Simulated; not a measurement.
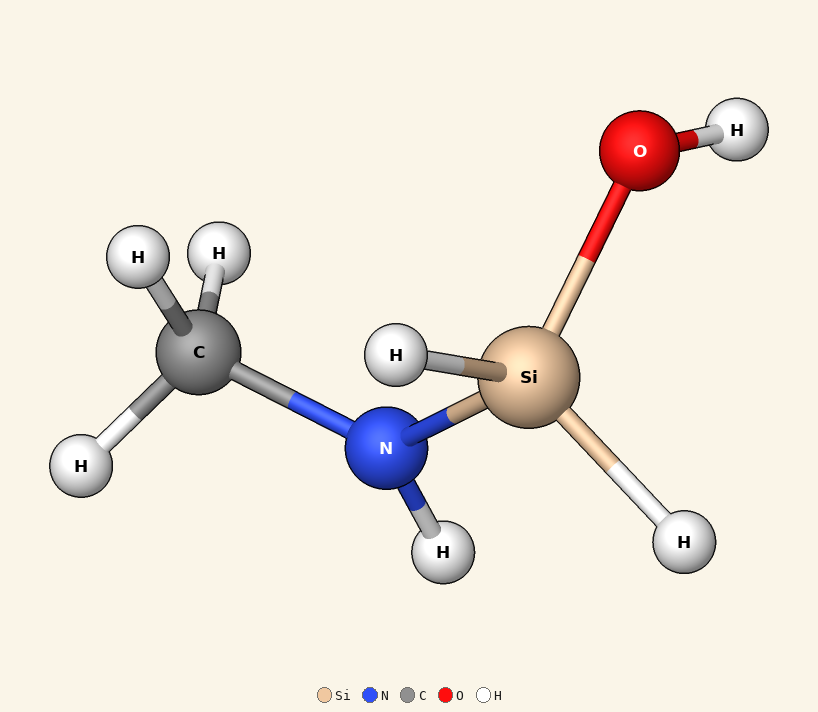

Sticks follow a distance rule. Harmonic vibrations computed with RKS PBE0-D4/def2-TZVP at a stationary point of the same level.

> How many imaginary frequencies does it have?

A minimum: no imaginary frequency, and the lowest mode lies at 84 cm⁻¹.

> How many vibrational modes are there, and where do they lie?

27 modes: 84, 105, 225, 240, 362, 388, 631, 738, 813, 849, 911, 936, 940, 1108, 1144, 1165, 1414, 1463, 1483, 1518, 2209, 2246, 3015, 3069, 3110, 3645, 3919 cm⁻¹.

Time and hardware: the PBE0-D4/def2-TZVP vibrational analysis behind this (11 atoms in its input) took 1.7 min on 4 threads (processor not recorded). The program was a development build.
